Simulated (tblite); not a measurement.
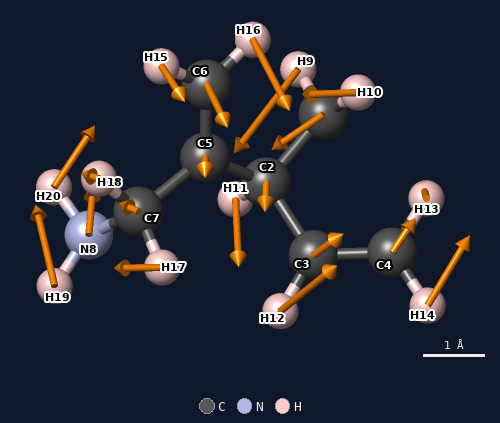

A relaxation of C$_{7}$H$_{12}$N (multiplicity 2). The starting structure is drawn; orange arrows show the displacements, at their true length. The two geometries are superimposed by the best rigid fit.

Style: ball-and-stick. Shown at a tilt.

Computed with tblite 0.8.0, GFN2-xTB geometry optimisation, gas phase. 

> Describe the change and its energy.

The atom that moves furthest after the best rigid fit is an H atom (1.86 Å). By element the largest moves are H 1.86 Å, C 1.12 Å, N 0.98 Å. Near-neighbour distances that change, for instance: C–C 1.486 → 1.525 Å, C–C 1.512 → 1.475 Å, H–N 1.050 → 1.014 Å, C–H 1.106 → 1.077 Å. Bond angles that change, for instance: C–C–C 111.9° → 104.8°, C–C–C 122.0° → 115.5°, C–C–H 114.1° → 120.2°. Among other motions, groups turn about C–C by about 80°. Over 248 geometry steps the energy falls by 53.4 kJ/mol.

Time and hardware: the GFN2-xTB geometry optimisation behind this (20 atoms in its input) took 1.7 s on one thread of Arm Neoverse V1, with a peak memory of 0.18 GiB. The host was shared with other jobs.
